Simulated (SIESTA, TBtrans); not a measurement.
# 9 atomic layers of GaAs(001), As-terminated, between Ag(100) leads (relaxed at zero bias, lead layers held): electron transport, part 2 of 3

Aim: how much does the transmission of 9 atomic layers of GaAs(001), As-terminated, between Ag(100) leads (relaxed at zero bias, lead layers held) hang on the level of theory, and what does each level cost? The current runs along the third cell vector; the first and last atoms are layers of the leads.

SIESTA 5.4.2 and TBtrans 5.4.2; PBE, numerical atomic orbitals (DZP), PseudoDojo norm-conserving files converted to PSML; other levels are named step by step (the session's first sound run).

So far. Step 2 (Relaxing the channel): The path lists 4 of the run's 5 geometries; the energy of the last one is missing from the table. From the first geometry to the last the energy changes by -0.149 eV. Step 3 (Bulk run of the lead): SIESTA lists orbital radii in bohr. The longest on the lead's atoms, 6.90 bohr, is 3.65 Å, so two such orbitals overlap up to 7.30 Å; the nearest atoms of layers two apart are 10.58 Å apart.

## (4) Self-consistent junction, 0 V, case PBE, DZP, periodic

This step: PBE, numerical atomic orbitals (DZP), PseudoDojo norm-conserving files converted to PSML; periodic run of the junction (SIESTA 5.4.2).

System of this step: 9 atomic layers of GaAs(001), As-terminated, between Ag(100) leads as built, then relaxed. The cell holds 35 atoms: 26 Ag, 5 As and 4 Ga. Cell: a = 4.150 Å, b = 4.150 Å, c = 39.703 Å, α = 90.0°, β = 90.0°, γ = 90.0°. Regions: left electrode layer, 8 atoms (8 Ag); scattering region, 19 atoms (10 Ag, 5 As and 4 Ga); right electrode layer, 8 atoms (8 Ag). The structure's axis is c.

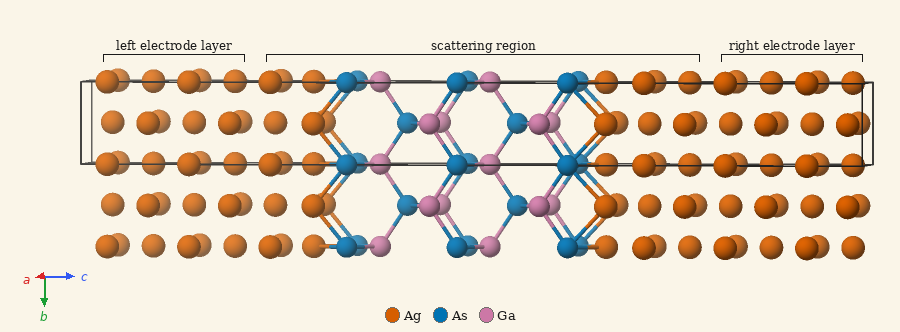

The cell of this step (silver orange, arsenic blue, gallium pink). 1×2×1 cells are drawn. Some periodic images of atoms are drawn too.

The junction runs as a periodic cell, and its Hamiltonian is saved for the transmission.

DEV.fdf

```
SystemLabel DEV
NumberOfAtoms 35
NumberOfSpecies 3
%block ChemicalSpeciesLabel
  1 47 Ag
  2 33 As
  3 31 Ga
%endblock ChemicalSpeciesLabel
LatticeConstant 1.0 Ang
%block LatticeVectors
  4.150000 0.000000 0.000000
  0.000000 4.150000 0.000000
  0.000000 0.000000 39.703082
%endblock LatticeVectors
AtomicCoordinatesFormat Ang
%block AtomicCoordinatesAndAtomicSpecies
  0.000000 0.000000 1.037500 1
  2.075000 2.075000 1.037500 1
  2.075000 0.000000 3.112500 1
  0.000000 2.075000 3.112500 1
  0.000000 0.000000 5.187500 1
  2.075000 2.075000 5.187500 1
  2.075000 0.000000 7.262500 1
  0.000000 2.075000 7.262500 1
  -0.000000 0.000000 9.320319 1
  2.075000 2.075000 9.309008 1
  2.075000 -0.000000 11.258139 1
  -0.000000 2.075000 11.506961 1
  0.000000 0.000000 13.202683 2
  2.075000 0.000000 14.638949 3
  2.075000 2.075000 16.022402 2
  -0.000000 2.075000 17.415774 3
  0.000000 0.000000 18.814903 2
  2.075000 0.000000 20.212762 3
  2.075000 2.075000 21.605146 2
  0.000000 2.075000 22.988781 3
  0.000000 -0.000000 24.428577 2
  2.075000 0.000000 26.121981 1
  -0.000000 2.075000 26.372384 1
  -0.000000 -0.000000 28.312699 1
  2.075000 2.075000 28.323660 1
  2.075000 0.000000 30.373120 1
  0.000000 2.075000 30.379713 1
  0.000000 0.000000 32.440582 1
  2.075000 2.075000 32.440582 1
  2.075000 0.000000 34.515582 1
  0.000000 2.075000 34.515582 1
  0.000000 0.000000 36.590582 1
  2.075000 2.075000 36.590582 1
  2.075000 0.000000 38.665582 1
  0.000000 2.075000 38.665582 1
%endblock AtomicCoordinatesAndAtomicSpecies
XC.Functional GGA
XC.Authors PBE
PAO.BasisSize DZP
PAO.EnergyShift 0.01 Ry
PAO.SplitNorm 0.15
Mesh.Cutoff 300 Ry
ElectronicTemperature 300 K
Spin non-polarized
MaxSCFIterations 200
SCF.MustConverge true
SCF.DM.Tolerance 0.0001
SCF.H.Tolerance 0.001 eV
SCF.Mixer.Method Pulay
SCF.Mixer.Weight 0.05
SCF.Mixer.History 10
WriteMullikenPop 1
%block kgrid.MonkhorstPack
  6 0 0 0.0
  0 6 0 0.0
  0 0 2 0.0
%endblock kgrid.MonkhorstPack
%block TS.Elecs
  Left
  Right
%endblock TS.Elecs
%block TS.Elec.Left
  HS ELEC.TSHS
  DM-init bulk
  chemical-potential Left
  semi-inf-direction -A3
  electrode-position 1
  bulk true
  Eta 0.0001 eV
  Out-of-core true
  tbt.Out-of-core false
%endblock TS.Elec.Left
%block TS.Elec.Right
  HS ELEC.TSHS
  DM-init bulk
  chemical-potential Right
  semi-inf-direction +A3
  electrode-position end -1
  bulk true
  Eta 0.0001 eV
  Out-of-core true
  tbt.Out-of-core false
%endblock TS.Elec.Right
%block TS.ChemPots
  Left
  Right
%endblock TS.ChemPots
%block TS.ChemPot.Left
  mu V/2
  contour.eq
    begin
      C-Left
      T-Left
    end
%endblock TS.ChemPot.Left
%block TS.Contour.C-Left
  part circle
  from -110.0 eV + V/2 to -10 kT + V/2
  points 40
  method g-legendre
%endblock TS.Contour.C-Left
%block TS.Contour.T-Left
  part tail
  from prev to inf
  points 10
  method g-fermi
%endblock TS.Contour.T-Left
%block TS.ChemPot.Right
  mu -V/2
  contour.eq
    begin
      C-Right
      T-Right
    end
%endblock TS.ChemPot.Right
%block TS.Contour.C-Right
  part circle
  from -110.0 eV - V/2 to -10 kT - V/2
  points 40
  method g-legendre
%endblock TS.Contour.C-Right
%block TS.Contour.T-Right
  part tail
  from prev to inf
  points 10
  method g-fermi
%endblock TS.Contour.T-Right
TS.Elecs.Neglect.Principal true
TS.Contours.Eq.Pole 2.5 eV
%block TS.Contours.nEq
  neq
%endblock TS.Contours.nEq
%block TS.Contour.nEq.neq
  part line
  from -|V|/2 - 5 kT to |V|/2 + 5 kT
  delta 0.02 eV
  method mid-rule
%endblock TS.Contour.nEq.neq
Diag.ParallelOverK true
SaveElectrostaticPotential true
DM.UseSaveDM true
SolutionMethod diagon
TS.HS.Save true
```

On the command line:

```bash
$ OMP_NUM_THREADS=1 mpirun -n 4 siesta DEV.fdf > periodic.scf0.out
```

What it wrote:

```text
[set-up: chosen lines alone; mixer, timer, moment and ruler lines and repeats of a warning are left out throughout]
                           *  WELCOME TO SIESTA  *
reinit: Reading from file DEV.fdf
reinit: System Label: DEV
Semicore shell(s) with  8 electrons included in the valence for Ag
Semicore shell(s) with 10 electrons included in the valence for As
Semicore shell(s) with 10 electrons included in the valence for Ga
# WARNING: This information might be incomplete!
siesta: System type = bulk
initatomlists: Number of atoms, orbitals, and projectors:     35   656   630
redata: Spin configuration                          = none
redata: Mesh Cutoff                                 =   300.0000 Ry
redata: Max. number of SCF Iter                     =      200
Total number of electrons:   621.000000
siesta: k-grid: Number of k-points = 46
Attempting to read DM from file... Failed...
InitMesh: MESH = 48 x 48 x 432 = 995328
InitMesh: Mesh cutoff (required, used) =   300.000   327.206 Ry
[...]
iscf     Eharris(eV)        E_KS(eV)     FreeEng(eV)     dDmax    Ef(eV) dHmax(eV)
   scf:    1  -129492.557302  -131434.333115  -131434.363507  1.301702 -1.031154198.171090
   scf:    2   -69323.442776  -113674.451122  -113674.522036  3.179636 -0.716037892.194133
   scf:    3  -130540.658449  -132249.363431  -132249.394544  3.383335 -1.604923 67.694474
   scf:    4  -132348.488957  -132322.406586  -132322.435721  0.119918 -1.645570 18.032774
   scf:    5  -132343.238186  -132338.369440  -132338.393398  0.142688 -1.835344 25.323639
   scf:    6  -132371.792623  -132360.117526  -132360.146098  0.130018 -1.993111 10.003540
   scf:    7  -132404.663050  -132387.696842  -132387.716945  0.356192 -2.396863  7.180288
   scf:    8  -132392.842031  -132391.021998  -132391.036950  0.099679 -2.501080  2.629248
   scf:    9  -132390.309624  -132391.116681  -132391.131720  0.072648 -2.577989  4.356294
   scf:   10  -132391.528788  -132391.334738  -132391.349941  0.009406 -2.580143  3.664565
   scf:   11  -132390.491111  -132391.496617  -132391.512132  0.040060 -2.631737  3.631712
   scf:   12  -132391.809581  -132391.738754  -132391.754109  0.013115 -2.622441  1.212096
   scf:   13  -132391.740272  -132391.755985  -132391.771295  0.005267 -2.623726  0.371094
   scf:   14  -132391.723572  -132391.749382  -132391.764820  0.015485 -2.641774  0.971920
   scf:   15  -132391.772935  -132391.774813  -132391.790370  0.003957 -2.650776  0.190309
   scf:   16  -132391.776486  -132391.775862  -132391.791447  0.002977 -2.654210  0.113149
   scf:   17  -132391.775265  -132391.776073  -132391.791678  0.004139 -2.661243  0.124629
   scf:   18  -132391.776751  -132391.776726  -132391.792345  0.000408 -2.662001  0.050647
   scf:   19  -132391.776958  -132391.776882  -132391.792513  0.002164 -2.663399  0.015074
   scf:   20  -132391.776908  -132391.776896  -132391.792525  0.000153 -2.663768  0.011467
   scf:   21  -132391.776932  -132391.776915  -132391.792541  0.000377 -2.664444  0.010540
   scf:   22  -132391.776940  -132391.776928  -132391.792553  0.000361 -2.664828  0.009375
   scf:   23  -132391.776950  -132391.776939  -132391.792564  0.000429 -2.665190  0.006436
   scf:   24  -132391.776955  -132391.776947  -132391.792572  0.000409 -2.665405  0.003861
   scf:   25  -132391.776953  -132391.776950  -132391.792575  0.000362 -2.665652  0.002456
   scf:   26  -132391.776951  -132391.776951  -132391.792575  0.000098 -2.665742  0.001315
   scf:   27  -132391.776953  -132391.776952  -132391.792576  0.000199 -2.665984  0.000871
   scf:   28  -132391.776952  -132391.776952  -132391.792576  0.000044 -2.666024  0.000955
SCF Convergence by DM+H criterion
max |DM_out - DM_in|         :     0.0000443350
max |H_out - H_in|      (eV) :     0.0009546838
SCF cycle converged after 28 iterations
[...]
siesta: E_KS(eV) =          -132391.7770
[...]
Max    0.155832    constrained
[...]
siesta: Final energy (eV):
siesta:  Band Struct. =  -18842.936265
siesta:       Kinetic =   54695.533246
siesta:       Hartree =  125972.280504
siesta:         Edftu =       0.000000
siesta:       Eso     =       0.000000
siesta:    Ext. field =       0.000000
siesta:         Exch. =  -20712.172482
siesta:         Corr. =   -1180.454365
siesta:     Bulk bias =       0.000000
siesta:   Exch.-corr. =  -21892.626847
siesta:  Ion-electron = -308120.836391
siesta:       Ion-ion =   16953.872537
siesta:       Ekinion =       0.000000
siesta: D3 dispersion =       0.000000
siesta:         Total = -132391.776952
siesta:         Fermi =      -2.666024
[...]
WARNING: BASIS_ENTHALPY and BASIS_HARRIS_ENTHALPY files are deprecated. They will be removed in future releases.
[...]
Job completed
Job completed
```

The job ended after 8.1 min (4 MPI ranks of Arm Neoverse V1, shared host; peak memory 1.6 GiB).

Numbers from this step:

* free energy: -132391.7926 eV
* Fermi energy: -2.666 eV
* orbitals: 656
* lead step: -0.003410 eV

This run is periodic; the leads' self-energies come in only at the next step. Counted from each run's Fermi level, the end layer's on-site energies lie 0.0034 eV from those of the bulk electrode, a small step on average.

## (5) Transmission at zero bias, case PBE, DZP, periodic

This step: PBE, numerical atomic orbitals (DZP), PseudoDojo norm-conserving files converted to PSML; Hamiltonian of the periodic cell between leads' self-energies (TBtrans 5.4.2).

T(E) comes from the Green function of the saved Hamiltonian with both leads attached, energy by energy.

TBT.fdf

```
TS.Voltage 0 eV
TBT.HS DEV.TSHS
%block TBT.k
  12 0 0 0.0
  0 12 0 0.0
  0 0 1 0.0
%endblock TBT.k
%block TBT.Contour.line
  from -1.02 eV to 1.02 eV
  delta 0.04 eV
  method mid-rule
%endblock TBT.Contour.line
TBT.T.Bulk true
TBT.DOS.Gf true
TBT.T.Eig 0
TBT.Elecs.Eta 0.0001 eV
%include DEV.fdf
```

On the command line:

```bash
$ OMP_NUM_THREADS=1 mpirun -n 4 tbtrans TBT.fdf > periodic.tbt0.out
```

What it wrote:

```text
[set-up: chosen lines alone; mixer, timer, moment and ruler lines and repeats of a warning are left out throughout]
                           *  WELCOME TO TBtrans  *
reinit: Reading from file TBT.fdf
reinit: System Label: DEV
tbt: Number of transport k-points = 74
tbt: Electronic temperature (reference)             =  300.0000 K
tbt: No applied bias
tbt:           >> Electrodes <<
tbt: >> Left
tbt:   Chemical shift                               =    0.000000 eV
tbt:   Electronic temperature                       =  300.000000 K
tbt:   Electrode self-energy imaginary Eta          =  0.1000E-03 eV
tbt: >> Right
tbt:   Chemical shift                               =    0.000000 eV
tbt:   Electronic temperature                       =  300.000000 K
tbt:   Electrode self-energy imaginary Eta          =  0.1000E-03 eV
ts:              >> TBtrans contour <<
 Left principal cell is perfect!
 Right principal cell is perfect!
Region (19): [A]-device
  [ 9 -- 27 ]
  [ 1 -- 8 ]
  [ 9 -- 14 ]
  [ 28 -- 35 ]
  [ 21 -- 27 ]
Region (4): [TRI] device region
tbt: [memory] sum of electrode and sparse: 13.661 MB
tbt: Estimated file size of DEV.TBT.nc: 9.497 MB
[...]
Currents (ensure entire Fermi function window):
Left -> Right, V [V] / I [A]:  0.00000     V /  0.00000     A
Left -> Right, V [V] / P [W]:  0.00000     V /  0.00000     W
```

Elapsed: 6.4 min, on 4 MPI ranks; peak memory 0.24 GiB.

Numbers from this step:

* transmission at the Fermi level: 0.07146
* open channels of the lead: 1.840
* conductance: 0.07366 G₀
* conductance per area: 3.31e13 S/m²

One spin. The transmission by energy, zero at the Fermi level:

```tsv
energy (eV)	transmission
-1.000	0.199
-0.800	0.152
-0.600	0.114
-0.400	0.0978
-0.240	0.0894
-0.200	0.0670
0.000	0.0715
0.080	0.0880
0.200	0.0742
0.400	0.0934
0.600	0.115
0.800	0.146
1.000	0.186
```

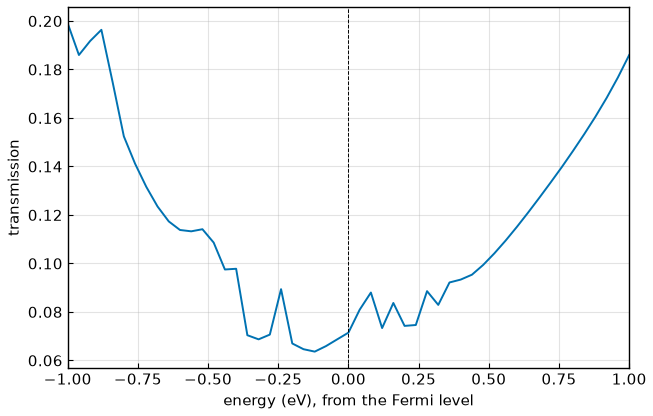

Transmission, plotted against energy.

At the mean Fermi level; k in fractions of b1, b2. Transmission by k, the first 40 of 74 rows:

```tsv
k1	k2	weight	t
-0.4167	0	0.01389	0.3721
-0.3333	0	0.01389	0.3258
-0.25	0	0.01389	0.2341
-0.1667	0	0.01389	0.0335
-0.08333	0	0.01389	0.3213
0	0	0.006944	0.9971
0.5	0	0.006944	0.3687
-0.4167	0.08333	0.01389	0.07598
-0.3333	0.08333	0.01389	0.07109
-0.25	0.08333	0.01389	0.06778
-0.1667	0.08333	0.01389	0.05555
-0.08333	0.08333	0.01389	0.1406
0	0.08333	0.01389	0.3272
0.08333	0.08333	0.01389	0.1406
0.1667	0.08333	0.01389	0.05555
0.25	0.08333	0.01389	0.06778
0.3333	0.08333	0.01389	0.07109
0.4167	0.08333	0.01389	0.07598
0.5	0.08333	0.01389	0.07449
-0.4167	0.1667	0.01389	0.003148
-0.3333	0.1667	0.01389	0.006314
-0.25	0.1667	0.01389	0.009795
-0.1667	0.1667	0.01389	0.02313
-0.08333	0.1667	0.01389	0.05543
0	0.1667	0.01389	0.03353
0.08333	0.1667	0.01389	0.05543
0.1667	0.1667	0.01389	0.02313
0.25	0.1667	0.01389	0.009795
0.3333	0.1667	0.01389	0.006314
0.4167	0.1667	0.01389	0.003148
0.5	0.1667	0.01389	0.004583
-0.4167	0.25	0.01389	0.003291
-0.3333	0.25	0.01389	0.002255
-0.25	0.25	0.01389	9.39e-4
-0.1667	0.25	0.01389	0.009752
-0.08333	0.25	0.01389	0.06749
0	0.25	0.01389	0.2321
0.08333	0.25	0.01389	0.06749
0.1667	0.25	0.01389	0.009752
0.25	0.25	0.01389	9.39e-4
```

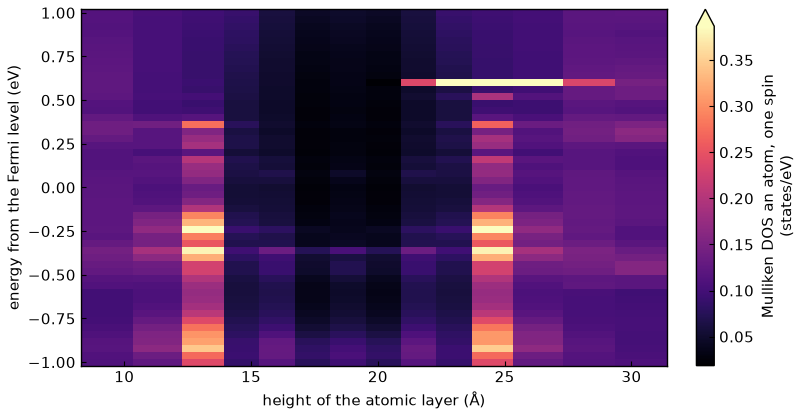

Mulliken DOS an atom, one spin over height of the atomic layer and energy from the Fermi level.

One spin. Table of open channels of the lead by energy, zero at the Fermi level:

```tsv
energy (eV)	open channels of the lead
-1.000	1.53
-0.880	1.56
-0.760	1.67
-0.640	1.67
-0.520	1.70
-0.400	1.76
-0.280	1.78
-0.160	1.84
-0.040	1.84
0.000	1.84
0.040	1.84
0.160	1.78
0.280	1.92
0.400	1.98
0.520	1.92
0.640	1.92
0.760	1.92
0.880	1.98
1.000	1.92
```

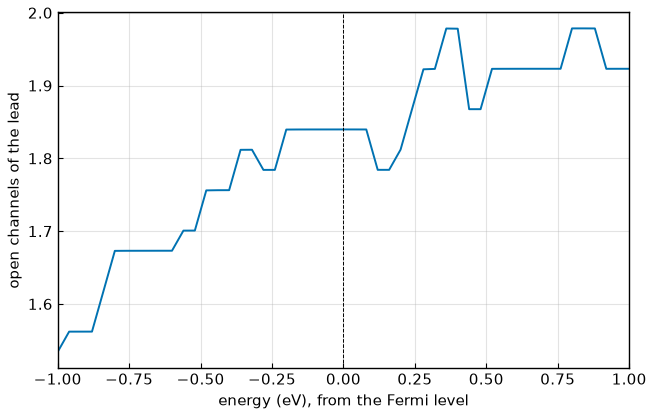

Open channels of the lead, plotted against energy.

One spin; device region. Table of density of states, device by energy, zero at the Fermi level; read off at these points:

```tsv
energy (eV)	density of states, device (states/eV)
-1.000	2.31
-0.880	2.58
-0.760	2.07
-0.640	1.76
-0.520	2.00
-0.400	2.69
-0.280	2.29
-0.160	2.26
-0.040	1.75
0.000	1.72
0.040	1.81
0.160	1.92
0.280	2.00
0.400	1.73
0.520	1.83
0.600	21.6
0.640	1.67
0.760	1.65
0.880	1.67
1.000	1.75
```

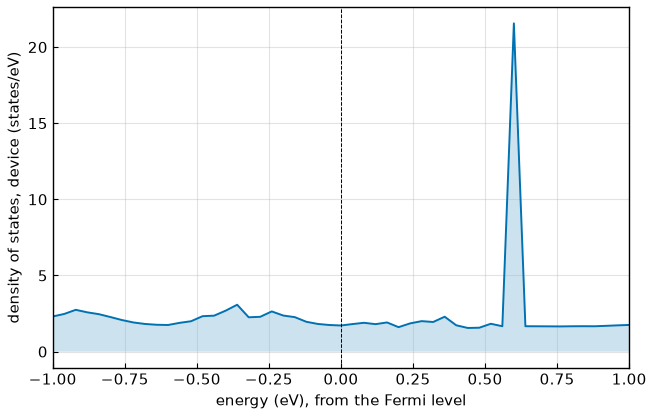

Density of states, device against energy.

The conductance is 0.0737 G0. By hand: With G0 = 2e²/h = 77.48 µS, G = 0.0737 × 77.48 µS = 5.71 µS, a resistance of 175 kΩ a cell. Per area that is a resistance of 0.0302 Ω µm².

[end of part 2 of 3]

[Logs are printed without paths, hosts, clocks, repeated set-up lines and the standing remarks that a program may print on its own settings, such as how far it seeks lower states.]

[Hosts, paths, dates, database ids (printed as entryN), source tags and the programs' standing remarks are cut or masked in the printed files.]

[The hand estimate by Mott's formula is printed only where it lies within 25 % of the full integral.]
